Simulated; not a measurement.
**What other settings do to the phonons of Cl-terminated C(111) slab, 1 bilayer**

Aim: a phonon run on Cl-terminated C(111) slab, 1 bilayer at the usual settings, then tests of other inputs against it.

Main program and level: unnamed code; DFT LDA, scalar-relativistic, plane waves, PAW; PAW set soft_1.

### 1. The starting structure

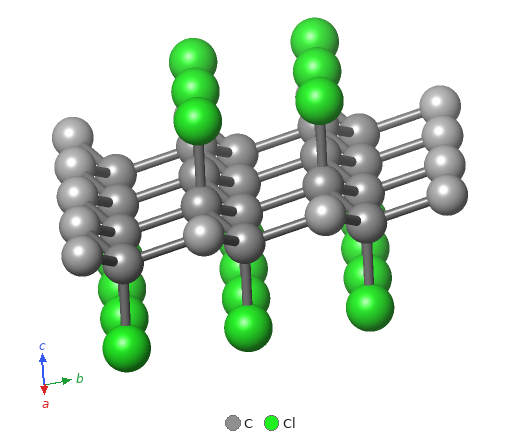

The starting structure, seen slightly off an axis (carbon grey, chlorine green). 3×2×1 cells are drawn. Some periodic images of atoms are drawn too.

The cell holds 4 atoms: 2 C and 2 Cl. Cell: a = 2.843 Å, b = 2.843 Å, c = 31.831 Å, α = 90.0°, β = 90.0°, γ = 120.0°. It derives from C. Vacuum lies along c.

As a file:

```cif
data_structure
_symmetry_space_group_name_H-M 'P 1'
_symmetry_Int_Tables_number 1
_cell_length_a 2.8432
_cell_length_b 2.8432
_cell_length_c 31.8306
_cell_angle_alpha 90.000
_cell_angle_beta 90.000
_cell_angle_gamma 120.000
_cell_volume 222.85
loop_
_atom_site_label
_atom_site_type_symbol
_atom_site_fract_x
_atom_site_fract_y
_atom_site_fract_z
_atom_site_occupancy
C1 C 0.00000 0.00000 0.25949 1
C2 C 0.33333 0.66667 0.27506 1
Cl3 Cl 0.00000 0.00000 0.20495 1
Cl4 Cl 0.33333 0.66667 0.32961 1
```

### 2. Zone-centre response

The cell comes from relaxations at this level that are not shown. The zone centre comes first: it holds the modes that light can see, as far as symmetry allows. The response to a homogeneous field gives the Born charges and the dielectric tensor.

Contents of input.yaml:

```yaml
crystal:
  lattice:
    - [2.8432488901, 3.2514e-06, 0.0]
    - [-1.4216272608, 2.4623241424, 0.0]
    - [0.0, 0.0, 31.8306043296]
  atoms:
    - { symbol: C, position: [0.0, 0.0, 0.2594929791] }
    - { symbol: C, position: [0.3333333333, 0.6666666667, 0.2750645751] }
    - { symbol: Cl, position: [0.0, 0.0, 0.2049493137] }
    - { symbol: Cl, position: [0.3333333333, 0.6666666667, 0.3296082405] }
  periodic: [true, true, false]
kpoints:
  mp_grid: { grid: [12, 12, 1] }
hamiltonian:
  xc: lda
  pseudopotentials: { kind: paw, paw: { folder: soft_1 }, xc_functional: pbe }
scf:
  occupations: { method: fixed }
output:
  eigenvalues: true
phonons:
  method: dfpt
  dielectric: true
```

Command:

```sh
$ dft run input.yaml --threads 4 --pin off --max-ram 16384MiB --backend cpu --events-out ev --progress --plain --runs-dir out
```

Numbers of over 12 decimals in the logs are rounded to 6 here.

Output:

```text
Warning: phonons.dielectric: true without phonons.rigid_motions: the static dielectric tensor ε⁰ will be withheld (ε∞, Z* and the rows of modes are given); for a crystal or a slab, whose only rigid motions are the translations, set phonons.rigid_motions: translations
Warning: crystal.symmetry: narrowed to the stabiliser of the run's FFT grids — unitary ops 12 → 6. A phonons.method: dfpt run fills in the rows of the dynamical matrix that it does not solve by its symmetry operations, which is exact only for operations that map its FFT grids onto themselves: filled in by any other, the frequencies could depend on the order in which like atoms are typed, or, by more than the grids' own error, on where the crystal sits among the grids' points. Excluded: 6 operations. The run can therefore solve more perturbations, solve them on more k-points, or both, and cost more. [rest of the remark cut]
Engine: dft, aarch64-unknown-linux-gnu
Pseudopotentials: kind: paw
Pseudopotential: C, paw, valence charge 4, recommended cutoff 420 eV (normal), soft_1/C.paw
Pseudopotential: Cl, paw, valence charge 7, recommended cutoff 420 eV (normal), soft_1/Cl.paw
Functional definition: SPW92
  exchange = slater_x
  correlation = pw_c
Crystal: 4 atoms, lattice volume = 222.846 Å³
Basis set: ecut = 420 eV, 4379 PW (Γ), exchange–correlation on 40×40×432 points (8 copies of the dense FFT grid, shifted against one another)
Bands: 15, of which v1, the nominal top of the filled ones, is band 11 counted from 1 (10 counted from 0)
Symmetry: 12 space group operations
k-points: 43 of 144 (irreducible under 2 space group operations, time reversal used)
Non-local potential: C, projectors of the file, l = 0: 2, l = 1: 2, l = 2: 1
Non-local potential: Cl, projectors of the file, l = 0: 2, l = 1: 2, l = 2: 1
PAW form: soft (Blöchl's): semilocal exchange-correlation on the pseudo side does not see the compensation charge
PAW frozen core: C, regenerated for the run's functional, and the local potential with it (the file was generated under x = pbe(κ = 0.804, μ = 0.219515), c = pbe(β = 0.066725))
PAW frozen core: Cl, regenerated for the run's functional, and the local potential with it (the file was generated under x = pbe(κ = 0.804, μ = 0.219515), c = pbe(β = 0.066725))
PAW one-centre angular grid: C, 110 points (default); XC on 64 Gauss nodes
PAW one-centre angular grid: Cl, 110 points (default); XC on 64 Gauss nodes
Initial density: superposition of atomic densities (neutral atoms: chi_scale 0, normalization atom)
Initial wavefunctions: pseudopotential atomic-orbital guess
Functional: x = slater, c = lda
SCF iter   1: F=—  HF=-2571.981968 eV  |F-HF|=—  |Δ(HF+E_count)|=         —  Δρ=2.90e-2  dr2=1.33e0  ethr=3.10e-3  ⟨swp⟩=7.6  Hψ=4608  notcnv=0  defer=73
preconditioner: auto → Resta (q_TF=auto, 1.855 Å⁻¹)  ε∞=1.9  [insulator: Δε(μ)=1.569 eV  Ē_g=12.650 eV  n_scr=18 (ndim 8)  ℏωp=11.7 eV  f_vac=0.752  ε∞_Penn≈1.9  vacuum switching on, ρ_ref=1.2e-2 e/Å³]
SCF iter   2: F=—  HF=-2571.602885 eV  |F-HF|=—  |Δ(HF+E_count)|=   3.79e-1  Δρ=1.30e-2  dr2=2.53e-1  ethr=3.10e-3  ⟨swp⟩=4.1  Hψ=1749  notcnv=0  defer=74
SCF iter   3: F=—  HF=-2571.552684 eV  |F-HF|=—  |Δ(HF+E_count)|=   5.02e-2  Δρ=5.07e-3  dr2=1.71e-1  ethr=1.15e-3  ⟨swp⟩=4.0  Hψ=1536  notcnv=0  defer=86
SCF iter   4: F=—  HF=-2571.519121 eV  |F-HF|=—  |Δ(HF+E_count)|=   3.36e-2  Δρ=1.11e-3  dr2=1.77e-3  ethr=7.78e-4  ⟨swp⟩=3.2  Hψ=1291  notcnv=0  defer=83
SCF iter   5: F=—  HF=-2571.519942 eV  |F-HF|=—  |Δ(HF+E_count)|=   8.21e-4  Δρ=4.18e-4  dr2=3.04e-4  ethr=8.06e-6  ⟨swp⟩=3.2  Hψ=1715  notcnv=0  defer=86
SCF iter   6: F=—  HF=-2571.519879 eV  |F-HF|=—  |Δ(HF+E_count)|=   6.26e-5  Δρ=5.18e-5  dr2=9.39e-6  ethr=1.38e-6  ⟨swp⟩=2.5  Hψ=1292  notcnv=0  defer=86
SCF iter   7: F=—  HF=-2571.519878 eV  |F-HF|=—  |Δ(HF+E_count)|=   7.69e-7  Δρ=1.36e-5  dr2=3.97e-7  ethr=4.27e-8  ⟨swp⟩=3.1  Hψ=1359  notcnv=0  defer=85
SCF iter   8: F=—  HF=-2571.519950 eV  |F-HF|=—  |Δ(HF+E_count)|=   7.19e-5  Δρ=2.66e-6  dr2=1.80e-8  ethr=1.80e-9  ⟨swp⟩=3.5  Hψ=1510  notcnv=0  defer=80
SCF iter   9: F=—  HF=-2571.519950 eV  |F-HF|=—  |Δ(HF+E_count)|=   3.56e-9  Δρ=3.78e-7  dr2=4.00e-10  ethr=8.20e-11  ⟨swp⟩=3.0  Hψ=1288  notcnv=0  defer=80
SCF iter  10: F=-2571.519950 eV  HF=-2571.519950 eV  |F-HF|=2.18e-11  |Δ(HF+E_count)|=  6.50e-11  Δρ=7.39e-8  dr2=9.24e-12  ethr=1.00e-12  ⟨swp⟩=21.1  Hψ=7492  notcnv=0
SCF 1 converged in 10 iterations: F = -2571.519950 eV  dr2 = 9.24e-12
  greatest PAW one-centre occupation: 0.902 electrons in one spin orbital (limit 2), on the Cl atom at site 3 (counted from 0), in its partial waves of l = 0
DFPT response loops at Γ: preconditioner auto → none (the input reference at scf.mixing.eps_inf says where Resta's filter doesn't serve); β = 0.50; Broyden in place of MSR1
── the response to a field inside a basis, on 12×12×1 k-points: an SCF that follows is theirs, and a resumed run solves both again ──
Bands: 12, of which v1, the nominal top of the filled ones, is band 11 counted from 1 (10 counted from 0)
k-points: 42 of 144 (irreducible under 2 space group operations, time reversal used)
Initial density: handed on by an earlier stage of this run
Initial wavefunctions: pseudopotential atomic-orbital guess (no wavefunctions were taken with the density)
Eigensolver: Dense (42 Hₖ)
SCF iter   1: F=—  HF=-2571.516302 eV  |F-HF|=—  |Δ(HF+E_count)|=         —  Δρ=7.44e-5  dr2=2.51e-6  ethr=1.00e-1
preconditioner: auto → Resta (q_TF=auto, 1.855 Å⁻¹)  ε∞=2.1  [insulator: Δε(μ)=1.252 eV  Ē_g=11.296 eV  n_scr=18 (ndim 8)  ℏωp=11.7 eV  f_vac=0.760  ε∞_Penn≈2.1  vacuum switching on, ρ_ref=9.3e-3 e/Å³]
SCF iter   2: F=—  HF=-2571.516303 eV  |F-HF|=—  |Δ(HF+E_count)|=   7.22e-7  Δρ=3.72e-5  dr2=6.44e-7  ethr=1.14e-8
SCF iter   3: F=—  HF=-2571.516303 eV  |F-HF|=—  |Δ(HF+E_count)|=   3.91e-7  Δρ=8.25e-6  dr2=4.26e-7  ethr=2.93e-9
SCF iter   4: F=-2571.516303 eV  HF=-2571.516303 eV  |F-HF|=5.22e-10  |Δ(HF+E_count)|=   7.61e-8  Δρ=1.22e-6  dr2=2.59e-9  ethr=1.94e-9
SCF 1 converged in 4 iterations: F = -2571.516303 eV  dr2 = 2.59e-9
DFPT response loops at Γ: mixed as the last ones told, above
SCF converged after 10 iterations
Free energy (F): -2571.519950 eV
Harris-Foulkes:  -2571.519950 eV  (|F-HF|=2.18e-11)
Internal energy: -2571.519950 eV  (E = F + TS)
E sigma→0 (E₀):  -2571.519950 eV
Fermi energy:    -3.739400 eV
--- Per-component energies (eV) ---
  E_band       = -276.208595
  E_kinetic    = 478.523407
  E_local      = -38315.152434  (includes V_loc(G=0)·N_el)
  E_nonlocal   = 113.747124
  E_hartree    = 18908.740980
  E_xc         = -305.534771
  E_vxc        = -347.089817  (∫ρ·V_xc dr)
  E_paw        = -1433.801919  (= ΣΔE_a)
  E_vpaw       = -23.718873  (= ΣTr[D̂ρ^β])
  E_aug_tail   = 0.000249  (compensation charges beyond the density's cutoff)
  E_ewald      = 17981.450766
  E_core_change = 0.506649  (= ΣΔE_core)
  E_smearing   = -0.000000  (= −TS)
  E_closure    = -0.000000  (closes the sum)
  Σ components = -2571.519950   (vs F -2571.519950, Δ=0.00e0)
--- Band table (eV; the first three rows and the last of 43) ---
  k-point 0: bands = [... 7 lower, -5.0253, -5.0253, -3.7394, -3.7394, -2.5620, -1.6893 (-1.6893°), -1.0780, -0.1205]
  k-point 1: bands = [... 7 lower, -5.5266, -5.1002, -4.2787, -3.8532, -2.4007, -1.3063 (-1.3063°), -0.9588, -0.0739]
  k-point 2: bands = [... 7 lower, -6.6503, -5.5632, -5.3315, -4.1489, -2.0256, -1.2812 (-1.2812°), -0.6169, 0.7075]
  k-point 42: bands = [... 7 lower, -9.4490, -8.6192, -7.6956, -7.0167, -0.2310, -0.0760, 1.1447, 1.7752]
  ° read free of the cell's end (the report's vacuum.weakly_bound_levels)
--- Phonons (Γ-DFPT): 8 representative perturbations + reference, on 43 of 144 k-points (Σ response iterations 38) ---
  ASR residual: 1.352e-4 → 0.000e0 eV/Å²; symmetrization residual: 8.587e-5 eV/Å²
  The last average, over the group as it would stand without the narrowing to the FFT grids, took up to 5.461e-7 eV/Å² of the zone centre's force constants
  ASR residual per site (eV/Å²): 1.35e-4 1.35e-4 2.13e-5 2.03e-5
  Γ frequencies (cm⁻¹): 0.00 0.00 0.00 98.89 98.89 132.08 132.08 414.86 763.24 763.24 857.03 1060.93
  ε∞ (high-frequency dielectric tensor):
        1.807717     0.000000     0.000000
        0.000000     1.807717    -0.000000
        0.000000    -0.000000     1.171493
  α∞ (the layer's polarisability for a field applied outside it; Å, Gaussian; ε∞ is over the cell's 31.831 Å):
        2.045946     0.000000     0.000000
        0.000000     2.045946    -0.000000
        0.000000    -0.000000     0.434392
  ε⁰ (static dielectric tensor): not given — the deck does not say what the cell's rigid motions are, and on a molecule in a box or a wire the rigid rotations would enter the sum over the modes at Γ. For a crystal or a slab, whose only rigid motions are the translations, set phonons.rigid_motions: translations.
  Born effective charges Z* (e; rows j = field, columns β = displacement):
    site 0:
         0.15550    0.00000    0.00000
         0.00000    0.15550   -0.00000
         0.00000   -0.00000    0.18573
    site 1:
         0.15550    0.00000    0.00000
         0.00000    0.15550   -0.00000
         0.00000   -0.00000    0.18573
    site 2:
        -0.15550   -0.00000   -0.00000
        -0.00000   -0.15550    0.00000
        -0.00000    0.00000   -0.18573
    site 3:
        -0.15550   -0.00000   -0.00000
        -0.00000   -0.15550    0.00000
        -0.00000    0.00000   -0.18573
  Z* charge neutrality: 1.164e-3 e pre-enforcement
  solved inside a basis spanned on kpoints, on 12×12×1 k-points, its susceptibility summed on 16×16×1: ε∞ is read to err by 3.5e-3, Z* by 8.0e-3 e (field_mesh: kpoints solves on kpoints); Z* is corrected for what the basis lacks
  optical modes at Γ without the LO–TO term, one row a degenerate level:
      ω (cm⁻¹)  modes    IR ((D/Å)²/amu)
         98.89      2             0.0000
        132.08      2             0.2487
        414.86      1             0.0000
        763.24      2             0.0000
        857.03      1             0.1774
       1060.93      1             0.0000
```

Run time: 49 s. Hardware: 4 threads of Arm Neoverse V2, shared host; peak memory 0.93 GiB.

Numbers from this step:

```
gap on the k-mesh                                       : 1.177 eV
sum-rule residual before enforcement                    : 1.35e-4 eV/Å²
miss of the charge sum rule                             : 0.001164 e
estimated error of the dielectric tensor                : 0.003470
estimated error of the Born charges                     : 0.007971 e
point group                                             : -3m
area per atom                                           : 1.75 Å²
highest optical mode at the zone centre (no LO-TO term) : 1061 cm⁻¹
lowest optical zone-centre mode                         : 98.89 cm⁻¹
largest Born charge (third of the trace)                : 0.1656 e
```

Without the LO-TO term. Patterns of degenerate modes are one choice out of their space. Modes at Γ, with each element's share of the kinetic energy:

```tsv
mode	frequency (cm⁻¹)	symmetry	C %	Cl %
1	0.0	acoustic	25	75
2	0.0	acoustic	25	75
3	0.0	acoustic	25	75
4	98.9	Eg	1	99
5	98.9	Eg	1	99
6	132.1	Eu	75	25
7	132.1	Eu	75	25
8	414.9	A1g	2	98
9	763.2	Eg	99	1
10	763.2	Eg	99	1
11	857.0	A2u	75	25
12	1060.9	A1g	98	2
```

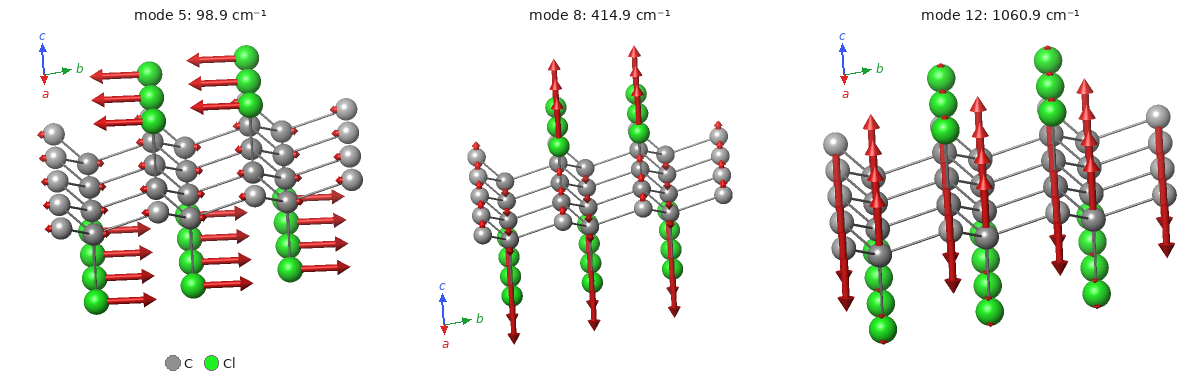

Displacement patterns of modes 5, 8 and 12 at Γ; arrows are exaggerated. 3×2×1 cells are drawn. Some periodic images of atoms are drawn too.

Before it was imposed, the acoustic sum rule was missed by 1.4e-4 eV/Å² and the charge sum rule by 0.0012 e. Small misses are needed for a sound result but don't prove that mesh and cutoff are converged. The lowest optical mode is real, 98.9 cm⁻¹.

### 3. Response at finite wavevector

Stability and thermal properties need the whole zone. Linear response on a 6×6×1 q mesh gives force constants as far as a supercell of that size would, and the tensors from the zone-centre run are typed in so that the long-range dipole term is interpolated apart.

input.yaml, the sections that differ from step 2:

```yaml
phonons:
  method: dfpt
  qmesh: [6, 6, 1]
  temperatures: { t_max: 1000, t_step: 50 }
  qpath:
    path:
      - [0.0, 0.0, 0.0]
      - [0.5, 0.0, 0.0]
      - [0.33333333, 0.33333333, 0.0]
      - [0.0, 0.0, 0.0]
    npoints: 10
  isolated: true
  non_analytic_term:
    high_frequency_dielectric_tensor: [[1.8077, 0.0, 0.0], [0.0, 1.8077, 0.0], [0.0, 0.0, 1.1715]]
    born_effective_charges:
      - { species: C, tensor: [[0.1555, 0.0, 0.0], [0.0, 0.1555, 0.0], [0.0, 0.0, 0.1857]] }
      - { species: C, tensor: [[0.1555, 0.0, 0.0], [0.0, 0.1555, 0.0], [0.0, 0.0, 0.1857]] }
      - { species: Cl, tensor: [[-0.1555, 0.0, 0.0], [0.0, -0.1555, 0.0], [0.0, 0.0, -0.1857]] }
      - { species: Cl, tensor: [[-0.1555, 0.0, 0.0], [0.0, -0.1555, 0.0], [0.0, 0.0, -0.1857]] }
    source: "zone-centre run at this cell"
# crystal, kpoints, hamiltonian, scf, output: as in step 2
```

Output:

```text
Warning: phonons: the dynamical matrix that this run interpolates holds no multipole term above the dipole-dipole one, and a site of this crystal is no centre of inversion, so its interpolated transverse optical and acoustic branches and sound speeds can stay off near Gamma, and the density of states and the thermodynamics with them. What a run solves at a wave vector of phonons.qpoints, Gamma apart, where the deck admits one, is free of this, and under fd what a larger phonons.supercell samples
[...]
Crystal: 4 atoms, lattice volume = 222.846 Å³
Basis set: ecut = 420 eV, 4379 PW (Γ), exchange–correlation on 40×40×432 points (8 copies of the dense FFT grid, shifted against one another)
Bands: 15, of which v1, the nominal top of the filled ones, is band 11 counted from 1 (10 counted from 0)
Symmetry: 12 space group operations
k-points: 19 of 144 (irreducible under 6 space group operations, time reversal used)
[...]
SCF iter   1: F=—  HF=-2571.982062 eV  |F-HF|=—  |Δ(HF+E_count)|=         —  Δρ=2.90e-2  dr2=1.33e0  ethr=3.10e-3  ⟨swp⟩=7.4  Hψ=2023  notcnv=0  defer=33
[...]
SCF iter  11: F=-2571.519950 eV  HF=-2571.519950 eV  |F-HF|=1.82e-11  |Δ(HF+E_count)|=  1.09e-11  Δρ=1.48e-8  dr2=3.94e-13  ethr=1.00e-12  ⟨swp⟩=18.9  Hψ=2892  notcnv=0
SCF 1 converged in 11 iterations: F = -2571.519950 eV  dr2 = 3.94e-13
[...]
NSCF: frozen V_eff on 19 k-points
[...]
DFPT response loops at q = (0, 0, 0) (fractional): preconditioner auto → none (the input reference at scf.mixing.eps_inf says where Resta's filter doesn't serve); β = 0.50; Broyden in place of MSR1
[...]
SCF converged after 11 iterations
Free energy (F): -2571.519950 eV
[...]
Internal energy: -2571.519950 eV  (E = F + TS)
E sigma→0 (E₀):  -2571.519950 eV
Fermi energy:    -3.739396 eV
[...]
--- Band table (eV; the first three rows and the last of 19) ---
  k-point 0: bands = [... 7 lower, -5.0253, -5.0253, -3.7394, -3.7394, -2.5620, -1.6893 (-1.6893°), -1.0780, -0.1205]
  k-point 1: bands = [... 7 lower, -5.5266, -5.1002, -4.2787, -3.8532, -2.4007, -1.3063 (-1.3063°), -0.9588, -0.0739]
  k-point 2: bands = [... 7 lower, -6.6503, -5.5632, -5.3315, -4.1489, -2.0256, -1.2812 (-1.2812°), -0.6169, 0.7075]
  k-point 18: bands = [... 7 lower, -9.7507, -8.5335, -8.5335, -8.3240, 0.2044, 0.2044, 1.0232, 2.8218]
  ° read free of the cell's end (the report's vacuum.weakly_bound_levels)
--- Phonons (Γ-DFPT): 8 representative perturbations + reference (Σ response iterations 38) ---
  ASR residual: 2.369e-5 → 0.000e0 eV/Å²; symmetrization residual: 1.939e-6 eV/Å²
[...]
ASR residual per site (eV/Å²): 2.37e-5 2.24e-5 2.32e-6 3.57e-6
[...]
--- Phonons (arbitrary-q DFPT): 7 irreducible q on the 6×6×1 mesh ---
  q = [0.0000, 0.0000, 0.0000] (star 1, of the zone-centre solve; hermiticity 8.85e-8, symmetrization 2.65e-8, taken by the last average 2.02e-8): -0.00 -0.00 -0.00 98.89 98.89 132.08 132.08 414.86 763.24 763.24 857.03 1060.93
  q = [0.0000, 0.1667, 0.0000] (star 6, 12 solved perturbations in 1464 linear systems a pass and spin channel, the states on 144 of 144 k-point pairs; hermiticity 7.25e-8, symmetrization 2.85e-8, taken by the last average 6.02e-8): 62.79 114.81 133.21 205.17 221.61 241.96 296.44 401.97 724.82 772.87 841.76 998.09
[...]
q = [0.1667, 0.3333, 0.0000] (star 12, 12 solved perturbations on 144 of 144 k-point pairs: no pair is spared here; hermiticity 1.13e-7, symmetrization 0.00e0, taken by the last average 7.39e-8): 205.99 258.81 264.59 322.45 378.45 380.69 498.84 526.21 599.88 792.07 838.30 870.24
[...]
sum rule: each row above includes the acoustic sum rule's correction from the zone centre's row sums; it moved no ω² by more than (0.73 cm⁻¹)²
  mesh force constants: q→R imaginary residual 1.61e-18; ASR residual 2.369e-5 → 0.000e0 eV/Å²; symmetrization residual 2.842e-14 eV/Å²
  interpolated dispersion: 31 rows × 12 modes
  density of states and harmonic sums: on the 30×30×1 q-mesh, interpolated from the force constants of a 6×6×1 supercell (with the dipole–dipole term of supplied tensors)
  largest difference from the sums on the solved wave vectors: F 2.24e-2 eV, S 2.93e-5 and C_V 6.90e-6 eV/K
  zero-point energy: 0.349159 eV/cell   skipped modes (ω ≤ 0): 3   left out of the sums: 2.78e-4 of the cell's modes: C_V's classical limit lies that fraction below 3 k_B per atom; for a crystal, a wire or a layer, F and S can be off by more, and a phonons.interpolated_qmesh denser along its periods is the remedy for the sampling
```

Elapsed: 9 min, on 4 threads; peak memory 1.4 GiB; 35 min of CPU time.

This step gave:

```
sum-rule residual before enforcement                    : 2.37e-5 eV/Å²
lowest frequency on the path                            : 0 cm⁻¹
highest frequency on the path or at a solved wavevector : 1061 cm⁻¹
mean frequency                                          : 469.4 cm⁻¹
lowest mode on the q mesh (acoustic modes at Γ apart)   : 62.79 cm⁻¹
zero-point energy per atom                              : 87.29 meV
heat capacity at 300 K                                  : 16.56 J/(mol atoms K)
vibrational entropy at 300 K                            : 14.57 J/(mol atoms K)
```

Frequencies (cm⁻¹) solved at each irreducible wavevector; negative means imaginary. Frequencies by wavevector, by row:

```tsv
q in reciprocal lattice units	star	mode 1	mode 2	mode 3	mode 4	mode 10	mode 11	mode 12
0 0 0	1	0	0	0	98.9	763.2	857	1061
0 0.1667 0	6	62.8	114.8	133.2	205.2	772.9	841.8	998.1
0 0.3333 0	6	152.4	184.9	190.6	340.3	784.6	860	912.8
0 -0.5 0	3	207.7	212.1	212.6	320.1	819.4	854.3	874.5
0.1667 0.1667 0	6	124.5	199.9	208	304.7	766.6	846.1	930
0.1667 0.3333 0	12	206	258.8	264.6	322.4	792.1	838.3	870.2
0.3333 0.3333 0	2	266.7	266.7	339.3	342.9	781.3	834.5	834.5
```

Symmetry leaves 7 wavevectors to solve. The lowest mode among them, the acoustic zeros apart, lies at q = (0, 0.167, 0) and is real, 62.8 cm⁻¹.

(Continued in part 2 of 2.)

[Logs are printed without paths, hosts, clocks, repeated set-up lines and the standing remarks that a program may print on its own settings, such as how far it seeks lower states.]

[Hosts, paths, dates, database ids (printed as entryN), source tags and the programs' standing remarks are cut or masked in the printed files.]
